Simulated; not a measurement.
Single-point calculation of Sr₃Ni

The run: single-point calculation of Sr₃Ni (Pm-3n, 8 atoms in the cell). Method and program: DFT, PBE, plane waves, PAW, Ueff = 2 eV on Ni d, no spin polarisation.

The structure was made by swapping elements on the sites of another compound; it need not be a known phase. Figures and captions count atoms from 1; the log counts them from 0 in places.

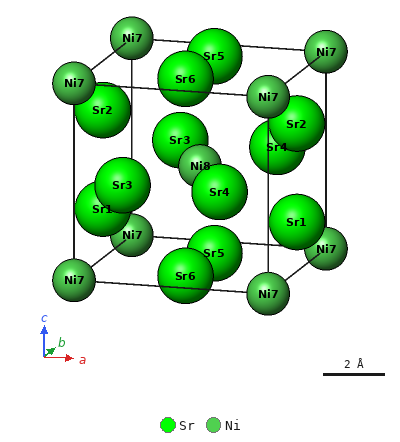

*The input geometry (spheres-only view of the cell of the calculation, seen slightly off an axis; atoms are numbered from 1 in the order of the input).*

The input
```yaml
crystal:
  lattice:
    - [6.6912199468, 0.0, 0.0]
    - [0.0, 6.6912199468, 0.0]
    - [0.0, 0.0, 6.6912199468]
  atoms:
    - { symbol: Sr, position: [0.0, 0.5, 0.25] }
    - { symbol: Sr, position: [0.0, 0.5, 0.75] }
    - { symbol: Sr, position: [0.25, 0.0, 0.5] }
    - { symbol: Sr, position: [0.75, 0.0, 0.5] }
    - { symbol: Sr, position: [0.5, 0.75, 0.0] }
    - { symbol: Sr, position: [0.5, 0.25, 0.0] }
    - { symbol: Ni, position: [0.0, 0.0, 0.0] }
    - { symbol: Ni, position: [0.5, 0.5, 0.5] }
basis:
  ecutwfc: 420
kpoints:
  mp_grid: { grid: [6, 6, 6] }
hamiltonian:
  xc: pbe
  hubbard: { sites: [{ species: Ni, l: d, u_eff: 2.0 }], double_counting: amf }
scf:
  occupations: { method: gaussian, width: 0.1 }
output:
  forces: true
  eigenvalues: true
  stress: true
```

Machine: 1 thread of Arm Neoverse V2, 112 GiB of memory available, shared host.

Launched with:
```bash
dft run input.yaml --threads 1 --pin off --max-ram 2560MiB --backend cpu --events-out ev --progress --plain --runs-dir out
```

Log
```
Sr: projections on atomic orbitals take those of the free atom [Ar 3d10] 4s2 4p6 5s2, of charge +0.00 (hamiltonian.pseudopotentials.projection_atoms); the dataset's partial waves leave at most 2.8e-6 of an orbital's norm unspanned inside its sphere
Ni: projections on atomic orbitals take those of the free atom [Ne] 3s2 3p6 3d8 4s2, of charge +0.00 (hamiltonian.pseudopotentials.projection_atoms); the dataset's partial waves leave at most 1.6e-6 of an orbital's norm unspanned inside its sphere
Engine: dft, aarch64-unknown-linux-gnu
Pseudopotentials: kind: paw
Pseudopotential: Sr, paw, valence charge 10, recommended cutoff 420 eV (normal), Sr.paw
Pseudopotential: Ni, paw, valence charge 18, recommended cutoff 420 eV (normal), Ni.paw
Functional definition: PBE
  parameter kappa = 0.804
  parameter beta = 0.06672455060314922
  exchange = pbe_x(kappa = kappa, mu = beta*pi^2/3)
  correlation = pbe_c(beta = beta)
Crystal: 8 atoms, lattice volume = 299.582 Å³
Basis set: ecut = 420 eV, 5887 PW (Γ), exchange–correlation on 90×90×90 points (8 copies of the dense FFT grid, shifted against one another)
Bands: 58, of which v1, the nominal top of the filled ones, is band 48 counted from 1 (47 counted from 0)
Symmetry: 48 space group operations
Space group: Pm-3n (ITA 223), of the structure as read, at distance tolerance 6.7e-5 Å
k-points: 20 of 216
Non-local potential: Sr, projectors of the file, l = 0: 3, l = 1: 2, l = 2: 2
Non-local potential: Ni, projectors of the file, l = 0: 3, l = 1: 2, l = 2: 3, l = 3: 1
PAW form: soft (Blöchl's): semilocal exchange-correlation on the pseudo side does not see the compensation charge
PAW one-centre angular grid: Sr, 110 points (default); XC on 64 Gauss nodes
PAW one-centre angular grid: Ni, 590 points (default); XC on 64 Gauss nodes
Initial density: superposition of atomic densities (chi_scale 0.1, normalization cell, long waves of neutral atoms under a Hubbard term (reshape's long-wave potential 0.00 eV rms, cloud 3.19 Å wide))
Initial wavefunctions: pseudopotential atomic-orbital guess
Functional: x = pbe(κ = 0.804, μ = 0.2195149727645171), c = pbe(β = 0.06672455060314922)
SCF iter   1: F=—  HF=-32962.774019 eV  |F-HF|=—  |Δ(HF+E_count)|=         —  Δρ=5.94e-1  dr2=1.20e3  ethr=3.10e-3  ⟨swp⟩=11.9  Hψ=6114  notcnv=0
preconditioner: auto → Kerker (q_TF=auto, 2.257 Å⁻¹)  [metal: Δε(μ)=0.006 eV  Ē_g=1.911 eV  σ=0.100 eV  W_gap=0.03  n_scr=56 (ndim 8)  ℏωp=12.1 eV  f_vac=0.000  D(μ)=26.28/eV (n_scr^D=340)]
SCF iter   2: F=—  HF=-33212.506142 eV  |F-HF|=—  |Δ(HF+E_count)|=    2.50e2  Δρ=5.85e-1  dr2=6.63e2  ethr=3.10e-3  ⟨swp⟩=7.9  Hψ=6934  notcnv=0  defer=28
SCF iter   3: F=—  HF=-33006.132432 eV  |F-HF|=—  |Δ(HF+E_count)|=    2.06e2  Δρ=3.48e-1  dr2=2.66e2  ethr=3.10e-3  ⟨swp⟩=6.2  Hψ=3430  notcnv=0  defer=66
SCF iter   4: F=—  HF=-32956.107967 eV  |F-HF|=—  |Δ(HF+E_count)|=    5.00e1  Δρ=1.68e-1  dr2=8.69e1  ethr=3.10e-3  ⟨swp⟩=5.0  Hψ=3197  notcnv=0  defer=61
SCF iter   5: F=—  HF=-32950.570510 eV  |F-HF|=—  |Δ(HF+E_count)|=    5.54e0  Δρ=1.45e-1  dr2=6.18e1  ethr=3.10e-3  ⟨swp⟩=3.8  Hψ=1951  notcnv=0  defer=62
SCF iter   6: F=—  HF=-32941.731793 eV  |F-HF|=—  |Δ(HF+E_count)|=    8.84e0  Δρ=3.04e-2  dr2=5.16e0  ethr=3.10e-3  ⟨swp⟩=5.7  Hψ=2982  notcnv=0  defer=61
SCF iter   7: F=—  HF=-32942.587435 eV  |F-HF|=—  |Δ(HF+E_count)|=   8.56e-1  Δρ=6.66e-2  dr2=1.54e1  ethr=3.10e-3  ⟨swp⟩=3.6  Hψ=2103  notcnv=0  defer=50  recentre
SCF iter   8: F=—  HF=-32941.313889 eV  |F-HF|=—  |Δ(HF+E_count)|=    1.27e0  Δρ=1.83e-2  dr2=6.70e-1  ethr=3.10e-3  ⟨swp⟩=4.7  Hψ=2046  notcnv=0  defer=53
SCF iter   9: F=—  HF=-32941.499410 eV  |F-HF|=—  |Δ(HF+E_count)|=   1.86e-1  Δρ=3.69e-2  dr2=4.25e0  ethr=6.98e-4  ⟨swp⟩=5.8  Hψ=2449  notcnv=0  defer=48  recentre
SCF iter  10: F=—  HF=-32941.307363 eV  |F-HF|=—  |Δ(HF+E_count)|=   1.92e-1  Δρ=2.33e-2  dr2=1.65e0  ethr=6.98e-4  ⟨swp⟩=4.3  Hψ=2055  notcnv=0  defer=49
SCF iter  11: F=—  HF=-32941.273646 eV  |F-HF|=—  |Δ(HF+E_count)|=   3.37e-2  Δρ=1.10e-2  dr2=4.13e-1  ethr=6.98e-4  ⟨swp⟩=3.8  Hψ=1877  notcnv=0  defer=43
SCF iter  12: F=—  HF=-32941.255268 eV  |F-HF|=—  |Δ(HF+E_count)|=   1.84e-2  Δρ=3.54e-3  dr2=4.34e-2  ethr=4.30e-4  ⟨swp⟩=1.4  Hψ=1192  notcnv=0  defer=42
SCF iter  13: F=—  HF=-32941.253326 eV  |F-HF|=—  |Δ(HF+E_count)|=   1.94e-3  Δρ=6.11e-4  dr2=1.18e-3  ethr=4.52e-5  ⟨swp⟩=1.6  Hψ=1218  notcnv=0  defer=42
SCF iter  14: F=—  HF=-32941.253423 eV  |F-HF|=—  |Δ(HF+E_count)|=   9.65e-5  Δρ=1.10e-4  dr2=5.52e-5  ethr=1.23e-6  ⟨swp⟩=3.1  Hψ=1681  notcnv=0  defer=42
SCF iter  15: F=—  HF=-32941.253293 eV  |F-HF|=—  |Δ(HF+E_count)|=   1.30e-4  Δρ=1.08e-4  dr2=3.71e-5  ethr=5.75e-8  ⟨swp⟩=2.8  Hψ=1599  notcnv=0  defer=42
SCF iter  16: F=—  HF=-32941.253292 eV  |F-HF|=—  |Δ(HF+E_count)|=   7.58e-7  Δρ=6.48e-5  dr2=1.38e-5  ethr=3.87e-8  ⟨swp⟩=1.2  Hψ=1175  notcnv=0  defer=42
SCF iter  17: F=—  HF=-32941.253291 eV  |F-HF|=—  |Δ(HF+E_count)|=   4.83e-7  Δρ=1.72e-5  dr2=1.01e-6  ethr=1.43e-8  ⟨swp⟩=1.6  Hψ=1194  notcnv=0  defer=42
SCF iter  18: F=-32941.253291 eV  HF=-32941.253291 eV  |F-HF|=2.81e-8  |Δ(HF+E_count)|=   1.95e-8  Δρ=2.98e-6  dr2=3.19e-8  ethr=1.04e-10  ⟨swp⟩=16.9  Hψ=7905  notcnv=0
SCF 1 converged in 18 iterations: F = -32941.253291 eV  dr2 = 3.19e-8
  greatest PAW one-centre occupation: 1.001 electrons in one spin orbital (limit 2), on the Ni atom at site 7 (counted from 0), in its partial waves of l = 1
```

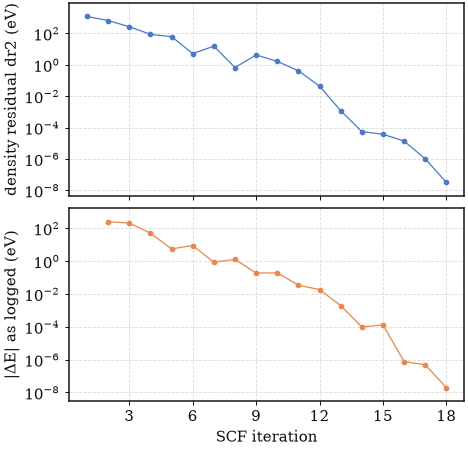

*Convergence of the self-consistent field: density residual dr2 and size of the energy change against the SCF iteration.*

The residual falls unevenly and jumps up by a factor of two or more 2 times on the way down.

```
SCF converged after 18 iterations
Free energy (F): -32941.253291 eV
Harris-Foulkes:  -32941.253291 eV  (|F-HF|=2.81e-8)
Internal energy: -32941.206446 eV  (E = F + TS)
E sigma→0 (E₀):  -32941.229869 eV
Entropy (-TS):   -0.046846 eV (-5.856 meV/atom)
Fermi energy:    7.003930 eV
--- Per-component energies (eV) ---
  E_band       = -1614.638293
  E_kinetic    = 2023.149382
  E_local      = -15123.473020  (includes V_loc(G=0)·N_el)
  E_nonlocal   = 2508.463970
  E_hartree    = 5738.995668
  E_xc         = -1195.584622
  E_vxc        = -1172.137279  (∫ρ·V_xc dr)
  E_hubbard    = -0.000730  (on-site DFT+U / exact-exchange correction)
  E_vhub       = -0.001461  (the Hubbard potential's part of the band-sum identity)
  E_paw        = -19446.090166  (= ΣΔE_a)
  E_vpaw       = -1328.656161  (= ΣTr[D̂ρ^β])
  E_aug_tail   = 0.000989  (compensation charges beyond the density's cutoff)
  E_ewald      = -7446.667916
  E_smearing   = -0.046846  (= −TS)
  E_closure    = -0.000000  (closes the sum)
  Σ components = -32941.253291   (vs F -32941.253291, Δ=0.00e0)
DFT+U double counting: amf (around mean field; hamiltonian.hubbard.double_counting)
--- Forces (eV/Å), atoms counted from 1 ---
  atom   1  Sr    -0.00000000    -0.00000000     0.00000000
  atom   2  Sr    -0.00000000    -0.00000000     0.00000000
  atom   3  Sr     0.00000000     0.00000000     0.00000000
  atom   4  Sr    -0.00000000    -0.00000000     0.00000000
  atom   5  Sr    -0.00000000     0.00000000     0.00000000
  atom   6  Sr     0.00000000     0.00000000     0.00000000
  atom   7  Ni     0.00000000     0.00000000    -0.00000000
  atom   8  Ni     0.00000000    -0.00000000     0.00000000
  max |Σ_I F_I| component: 2.89e-18 eV/Å
--- Stress (GPa, compression-positive) ---
        0.002978       0.000000       0.000000
        0.000000       0.002978       0.000000
        0.000000       0.000000       0.002978
  P = ⅓ Tr σ = 0.0030 GPa (0.030 kbar)
--- Band table (eV; the first three rows and the last of 20) ---
  k-point 0: bands = ["-95.0659", "-95.0659", "-55.4861", "-55.4861", "-55.4861", "-55.4861", "-55.4861", "-55.4861", "-29.3253", "-29.3003", "-29.3003", "-29.2137", "-29.2137", "-29.2137", "-11.9176", "-11.9176", "-11.8318", "-11.3876", "-11.3876", "-11.3876", "-11.1931", "-11.1931", "-11.1931", "-11.1849", "-11.1849", "-11.1849", "-11.1355", "-11.1355", "-11.1355", "-10.9632", "-10.9632", "-10.9632", "2.7936", "4.9380", "5.7199", "5.7199", "6.2173", "6.2173", "6.2173", "6.2620", "6.2620", "6.3561", "6.3561", "6.3561", "6.6297", "6.6297", "6.6297", "6.9340", "6.9340", "7.0101", "7.0101", "7.0101", "7.3077", "7.3077", "7.3077", "7.4629", "8.3554", "8.7342"]
  k-point 1: bands = ["-95.0659", "-95.0659", "-55.4861", "-55.4861", "-55.4861", "-55.4861", "-55.4861", "-55.4861", "-29.3223", "-29.3016", "-29.2959", "-29.2201", "-29.2137", "-29.2137", "-11.9151", "-11.8918", "-11.8058", "-11.3857", "-11.3857", "-11.3726", "-11.2111", "-11.2111", "-11.1980", "-11.1893", "-11.1641", "-11.1641", "-11.1402", "-11.1402", "-11.1394", "-11.0302", "-10.9634", "-10.9634", "2.9169", "4.8269", "5.5698", "5.7841", "6.1756", "6.1756", "6.2239", "6.2404", "6.2539", "6.3210", "6.3210", "6.3429", "6.4768", "6.7178", "6.7178", "6.7249", "7.0416", "7.0519", "7.0519", "7.1622", "7.3402", "7.3402", "7.3684", "7.8441", "8.4018", "8.7314"]
  k-point 2: bands = ["-95.0659", "-95.0659", "-55.4861", "-55.4861", "-55.4861", "-55.4861", "-55.4861", "-55.4861", "-29.3162", "-29.3050", "-29.2818", "-29.2372", "-29.2137", "-29.2137", "-11.9076", "-11.8853", "-11.6663", "-11.3822", "-11.3822", "-11.3329", "-11.2384", "-11.2227", "-11.2227", "-11.2042", "-11.1788", "-11.1542", "-11.1542", "-11.1500", "-11.1418", "-11.1418", "-10.9639", "-10.9639", "3.2695", "4.3983", "5.4566", "5.8109", "6.1102", "6.1102", "6.1666", "6.2420", "6.2433", "6.2811", "6.2811", "6.3107", "6.3918", "6.4371", "6.8303", "6.8303", "7.1243", "7.1243", "7.3816", "7.4121", "7.4646", "7.4646", "7.7676", "8.0336", "8.5151", "8.7077"]
  k-point 19: bands = ["-95.0659", "-95.0659", "-55.4861", "-55.4861", "-55.4861", "-55.4861", "-55.4861", "-55.4861", "-29.2616", "-29.2616", "-29.2616", "-29.2616", "-29.2616", "-29.2616", "-11.4626", "-11.4626", "-11.4626", "-11.4626", "-11.4626", "-11.4626", "-11.3423", "-11.3423", "-11.2115", "-11.2115", "-11.2115", "-11.2115", "-11.2115", "-11.2115", "-11.1655", "-11.1655", "-11.1655", "-11.1655", "4.8366", "4.8366", "5.6471", "5.6471", "5.6471", "5.6471", "5.6471", "5.6471", "6.2215", "6.2215", "6.2215", "6.2215", "6.5424", "6.5424", "6.5424", "6.5424", "6.5424", "6.5424", "8.1245", "8.1245", "8.1245", "8.1245", "8.1245", "8.1245", "9.2585", "9.2585"]
Occupation matrices written to [file]
```

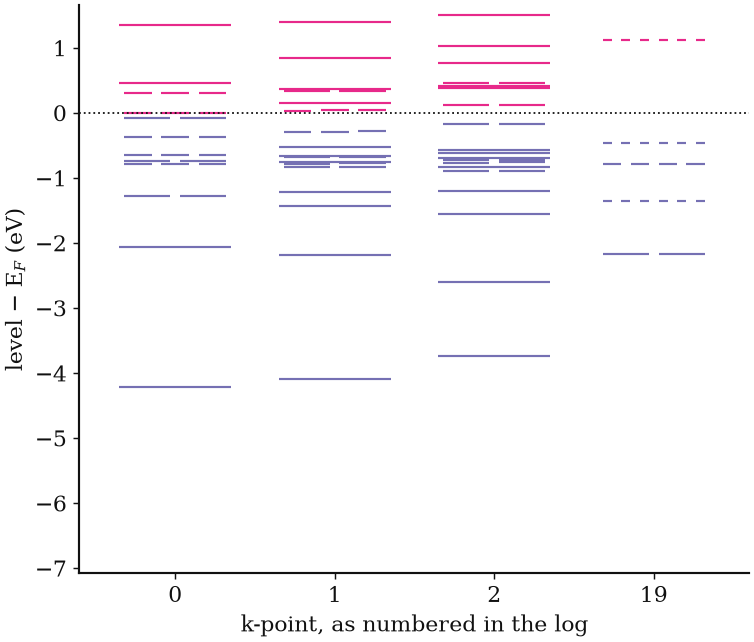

*Kohn–Sham levels near the Fermi level (dotted) at the few k-points that the log prints; levels within 0.02 eV of each other stand side by side.*

The system is metallic on the full mesh.

Results in brief

```csv
quantity,value
outcome,converged
space group (tolerance 0.01 Å),Pm-3n (223)
electrons treated,96
free energy,−32941.2533 eV
Fermi energy,7.004 eV
gap on the k-point mesh,none (metallic)
pressure,0.00 GPa
largest force (length of the vector),under 0.001 eV/Å
wall time,38 s
peak memory,0.72 GiB
```

Notes

Settings chosen away from the usual ones: hamiltonian.hubbard set to {"sites": [{"species": "Ni", "l": "d", "u_eff": 2.0}], "double_counting": "amf"}. The run has no spin polarisation, so a magnetic state may lie lower.
